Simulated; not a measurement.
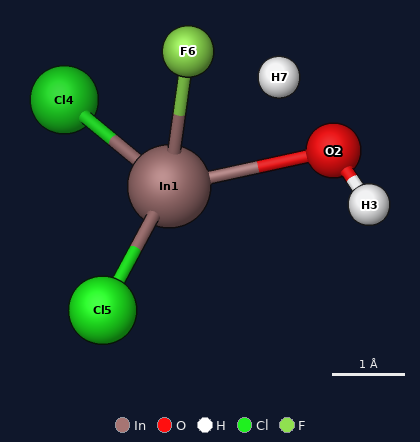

The structure as given in the input (ball-and-stick view, seen at a tilt; atoms are numbered from 1 in the order of the input). Sticks mark near contacts. Bond lengths as drawn: Cl–In 2.44 Å, F–In 2.20 Å, H–O 1.01 Å and In–O 2.34 Å.

# Run report: InH2Cl2OF, geometry relaxation (part 1 of 2)

System: InH2Cl2OF.
Method: RKS PBE0-D4/def2-mTZVP.

The input holds or restrains some coordinates. It belongs to a series of runs on one base structure; here: pulled along the bonds that form and break, towards end B. Figures and captions count atoms from 1; the log counts them from 0 in places.

**Output**
```
The last accepted step is kept in [file] (removed where the run ends without a failure and the disk answers)
Engine: dft, aarch64-unknown-linux-gnu
Functional definition: PBE0
  parameter a = 0.25
  parameter kappa = 0.804
  parameter beta = 0.06672455060314922
  exchange = (1 - a)*pbe_x(kappa = kappa, mu = beta*pi^2/3) + a*exact_x
  correlation = pbe_c(beta = beta)
1336 factors; integrals over basis functions are off by at most 6.7e-4 eV
mean field evaluation 1: about -35000.3724 eV, gradient 6.2e1 eV
mean field evaluation 2: about -34975.5321 eV, gradient 1.3e2 eV
mean field evaluation 4: about -35007.1641 eV, gradient 8.6e0 eV
mean field evaluation 8: about -35007.3113 eV, gradient 3.5e-1 eV
mean field evaluation 16: about -35007.3116 eV, gradient 2.3e-5 eV
mean field -35007.31160722 eV, -1286.4949727573 hartree, gradient 2.3e-5 eV, S^2 0.000000; 0 other end points of the search recorded, 0 dependent functions left out
the calculation of the forces begins
reference -35007.31164876 eV, -1286.4949742838 hartree; 37, 37 occupied and 92, 92 virtual orbitals, 1336 factors
relax step   1: F+E_penalty+E_count = -35007.45439742 eV  Δ(F+E_penalty+E_count) = +0.000e0 eV  max|allowed force component| = 2.379e0 eV/Å  E_restraint = 23.78212641 eV  max|allowed force component, restraints' pulls added| = 2.447e1 eV/Å  Δτ_max = 0.0000 Å  (29 SCF iters, accepted)
  distance In 0 - F 5 = 2.2000 Å
  distance H 6 - O 1 = 1.4488 Å
  distance In 0 - O 1 = 2.3400 Å
  distance H 6 - F 5 = 1.3582 Å
these checks for a lower state are left out or cut short: starts, cluster_reference, orbital_swaps, neighbouring_geometries, increment
1336 factors; integrals over basis functions are off by at most 7.9e-4 eV
mean field -35007.45437703 eV, -1286.5002194511 hartree, gradient 1.0e-5 eV, S^2 0.000000; 0 other end points of the search recorded, 0 dependent functions left out
the calculation of the forces begins
reference -35007.45441745 eV, -1286.5002209363 hartree; 37, 37 occupied and 92, 92 virtual orbitals, 1336 factors
relax step   2: F+E_penalty+E_count = -35007.59465243 eV  Δ(F+E_penalty+E_count) = -1.403e-1 eV  max|allowed force component| = 2.878e0 eV/Å  E_restraint = 9.48207700 eV  max|allowed force component, restraints' pulls added| = 1.702e1 eV/Å  Δτ_max = 0.1946 Å  (37 SCF iters, accepted)
  distance In 0 - F 5 = 2.1135 Å
  distance H 6 - O 1 = 1.2482 Å
  distance In 0 - O 1 = 2.6569 Å
  distance H 6 - F 5 = 1.6244 Å
these checks for a lower state are left out or cut short: starts, cluster_reference, orbital_swaps, neighbouring_geometries, increment
1336 factors; integrals over basis functions are off by at most 9.2e-4 eV
mean field evaluation 32: about -35008.1012 eV, gradient 1.8e-5 eV
mean field -35008.10119291 eV, -1286.5239894963 hartree, gradient 2.3e-5 eV, S^2 0.000000; 0 other end points of the search recorded, 0 dependent functions left out
the calculation of the forces begins
reference -35008.10123327 eV, -1286.5239909792 hartree; 37, 37 occupied and 92, 92 virtual orbitals, 1336 factors
relax step   3: F+E_penalty+E_count = -35008.24113633 eV  Δ(F+E_penalty+E_count) = -6.465e-1 eV  max|allowed force component| = 2.361e0 eV/Å  E_restraint = 2.52385120 eV  max|allowed force component, restraints' pulls added| = 7.968e0 eV/Å  Δτ_max = 0.1948 Å  (32 SCF iters, accepted)
  distance In 0 - F 5 = 2.0297 Å
  distance H 6 - O 1 = 1.0663 Å
  distance In 0 - O 1 = 2.8694 Å
  distance H 6 - F 5 = 1.9068 Å
these checks for a lower state are left out or cut short: starts, cluster_reference, orbital_swaps, neighbouring_geometries, increment
1336 factors; integrals over basis functions are off by at most 8.5e-4 eV
mean field -35008.49985054 eV, -1286.5386398937 hartree, gradient 1.6e-5 eV, S^2 0.000000; 0 other end points of the search recorded, 0 dependent functions left out
the calculation of the forces begins
reference -35008.49989052 eV, -1286.5386413633 hartree; 37, 37 occupied and 92, 92 virtual orbitals, 1336 factors
relax step   4: F+E_penalty+E_count = -35008.63888381 eV  Δ(F+E_penalty+E_count) = -3.977e-1 eV  max|allowed force component| = 1.153e0 eV/Å  E_restraint = 0.14509677 eV  max|allowed force component, restraints' pulls added| = 2.538e0 eV/Å  Δτ_max = 0.1942 Å  (31 SCF iters, accepted)
  distance In 0 - F 5 = 1.9362 Å
  distance H 6 - O 1 = 0.9632 Å
  distance In 0 - O 1 = 3.1123 Å
  distance H 6 - F 5 = 2.1087 Å
these checks for a lower state are left out or cut short: starts, cluster_reference, orbital_swaps, neighbouring_geometries, increment
1336 factors; integrals over basis functions are off by at most 1.1e-3 eV
mean field -35008.76813988 eV, -1286.5484993452 hartree, gradient 1.1e-5 eV, S^2 0.000000; 0 other end points of the search recorded, 0 dependent functions left out
the calculation of the forces begins
reference -35008.76818093 eV, -1286.5485008537 hartree; 37, 37 occupied and 92, 92 virtual orbitals, 1336 factors
relax step   5: F+E_penalty+E_count = -35008.90519735 eV  Δ(F+E_penalty+E_count) = -2.663e-1 eV  max|allowed force component| = 1.719e0 eV/Å  E_restraint = 0.04408902 eV  max|allowed force component, restraints' pulls added| = 1.747e0 eV/Å  Δτ_max = 0.1947 Å  (30 SCF iters, accepted)
  distance In 0 - F 5 = 1.9524 Å
  distance H 6 - O 1 = 1.0104 Å
  distance In 0 - O 1 = 3.1760 Å
  distance H 6 - F 5 = 2.1189 Å
these checks for a lower state are left out or cut short: starts, cluster_reference, orbital_swaps, neighbouring_geometries, increment
1336 factors; integrals over basis functions are off by at most 9.6e-4 eV
mean field -35008.79891400 eV, -1286.5496302734 hartree, gradient 1.9e-5 eV, S^2 0.000000; 0 other end points of the search recorded, 0 dependent functions left out
the calculation of the forces begins
reference -35008.79895629 eV, -1286.5496318274 hartree; 37, 37 occupied and 92, 92 virtual orbitals, 1336 factors
relax step   6: F+E_penalty+E_count = -35008.93640544 eV  Δ(F+E_penalty+E_count) = -3.121e-2 eV  max|allowed force component| = 1.781e0 eV/Å  E_restraint = 0.02463442 eV  max|allowed force component, restraints' pulls added| = 1.781e0 eV/Å  Δτ_max = 0.1953 Å  (30 SCF iters, accepted)
  distance In 0 - F 5 = 1.9231 Å
  distance H 6 - O 1 = 0.9878 Å
  distance In 0 - O 1 = 3.1921 Å
  distance H 6 - F 5 = 2.1447 Å
these checks for a lower state are left out or cut short: starts, cluster_reference, orbital_swaps, neighbouring_geometries, increment
1336 factors; integrals over basis functions are off by at most 9.7e-4 eV
mean field -35008.85132104 eV, -1286.5515561964 hartree, gradient 2.4e-5 eV, S^2 0.000000; 0 other end points of the search recorded, 0 dependent functions left out
the calculation of the forces begins
reference -35008.85136344 eV, -1286.5515577547 hartree; 37, 37 occupied and 92, 92 virtual orbitals, 1336 factors
relax step   7: F+E_penalty+E_count = -35008.98917053 eV  Δ(F+E_penalty+E_count) = -5.277e-2 eV  max|allowed force component| = 1.070e0 eV/Å  E_restraint = 0.02172537 eV  max|allowed force component, restraints' pulls added| = 1.070e0 eV/Å  Δτ_max = 0.0700 Å  (31 SCF iters, accepted)
  distance In 0 - F 5 = 1.9238 Å
  distance H 6 - O 1 = 0.9855 Å
  distance In 0 - O 1 = 3.1840 Å
  distance H 6 - F 5 = 2.1357 Å
these checks for a lower state are left out or cut short: starts, cluster_reference, orbital_swaps, neighbouring_geometries, increment
1336 factors; integrals over basis functions are off by at most 1.0e-3 eV
mean field evaluation 64: about -35008.8621 eV, gradient 3.8e-1 eV
mean field -35008.86264300 eV, -1286.5519722709 hartree, gradient 1.6e-5 eV, S^2 0.000000; 0 other end points of the search recorded, 0 dependent functions left out
the calculation of the forces begins
reference -35008.86268529 eV, -1286.5519738248 hartree; 37, 37 occupied and 92, 92 virtual orbitals, 1336 factors
relax step   8: F+E_penalty+E_count = -35009.00044485 eV  Δ(F+E_penalty+E_count) = -1.127e-2 eV  max|allowed force component| = 9.983e-1 eV/Å  E_restraint = 0.02298611 eV  max|allowed force component, restraints' pulls added| = 3.338e-1 eV/Å  Δτ_max = 0.2000 Å  (31 SCF iters, accepted)
  distance In 0 - F 5 = 1.9259 Å
  distance H 6 - O 1 = 0.9880 Å
  distance In 0 - O 1 = 3.1706 Å
  distance H 6 - F 5 = 2.1203 Å
these checks for a lower state are left out or cut short: starts, cluster_reference, orbital_swaps, neighbouring_geometries, increment
1336 factors; integrals over basis functions are off by at most 1.0e-3 eV
mean field -35008.88591862 eV, -1286.5528276342 hartree, gradient 8.8e-6 eV, S^2 0.000000; 0 other end points of the search recorded, 0 dependent functions left out
the calculation of the forces begins
reference -35008.88596090 eV, -1286.5528291880 hartree; 37, 37 occupied and 92, 92 virtual orbitals, 1336 factors
relax step   9: F+E_penalty+E_count = -35009.02350959 eV  Δ(F+E_penalty+E_count) = -2.306e-2 eV  max|allowed force component| = 8.023e-1 eV/Å  E_restraint = 0.02231179 eV  max|allowed force component, restraints' pulls added| = 3.696e-2 eV/Å  Δτ_max = 0.1073 Å  (31 SCF iters, accepted)
```

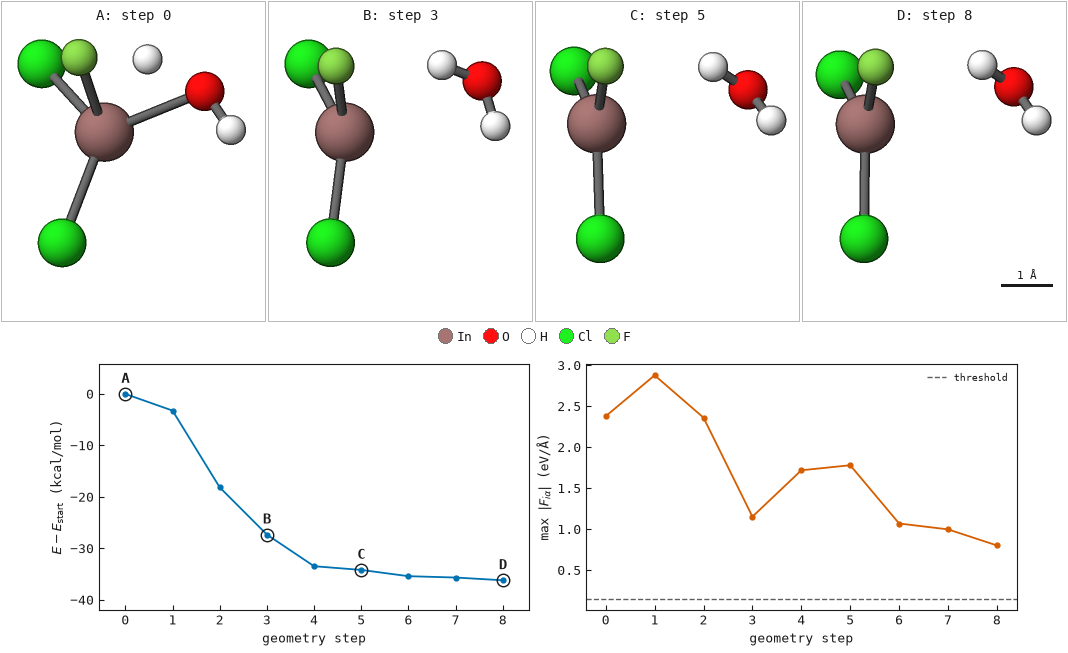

Frames of the restrained relaxation (ball-and-stick view, seen at a tilt) above the curves, on which the letters mark them (the first geometry is step 0 here and step 1 in the log).

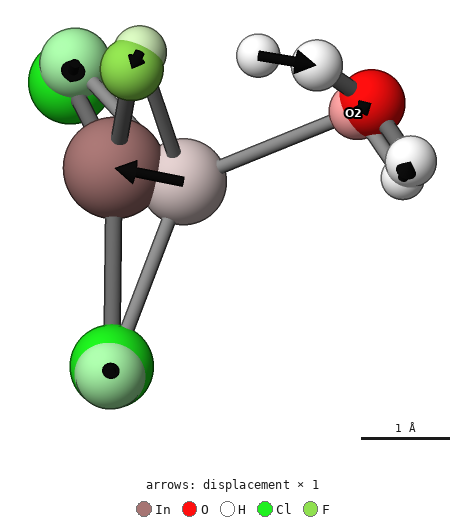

Start (faint) and end (solid) with the displacements as black arrows, at true length (ball-and-stick view, seen at a tilt). The two geometries are laid on each other by the best rigid fit. The atom that moves furthest after the best rigid fit is In1 (0.81 Å). Largest moves by element: In 0.81 Å, H 0.68 Å, Cl 0.40 Å, F 0.23 Å, O 0.20 Å. Among the contacts that change: In1–O2 2.340 → 3.175 Å, O2–H7 1.449 → 0.985 Å, In1–F6 2.200 → 1.925 Å, In1–Cl4 2.440 → 2.301 Å. New bonds form: O2–H7 (1.45 → 0.99 Å). Bonds break: In1–O2 (2.34 → 3.18 Å). Among the angles that change: Cl4–In1–F6 88.5° → 118.4°, Cl5–In1–F6 110.0° → 116.9°, Cl4–In1–Cl5 120.0° → 124.1°. After 8 geometry steps the energy has fallen by 36.2 kcal/mol. The largest force component goes from 2.4 to 0.8 eV/Å. (Atoms are counted from 1 in the order of the input.)

Time and hardware: the PBE0-D4/def2-mTZVP relaxation behind this (7 atoms in its input) took 26 s of wall time on 4 threads of Arm Neoverse V1, with a peak memory of 0.35 GiB. Launch command: `dft run input.yaml --threads 4 --pin off --max-ram 5120MiB --backend cpu --events-out ev --progress --plain --runs-dir out`. The host was shared, so the time is rough. The program was a development build.
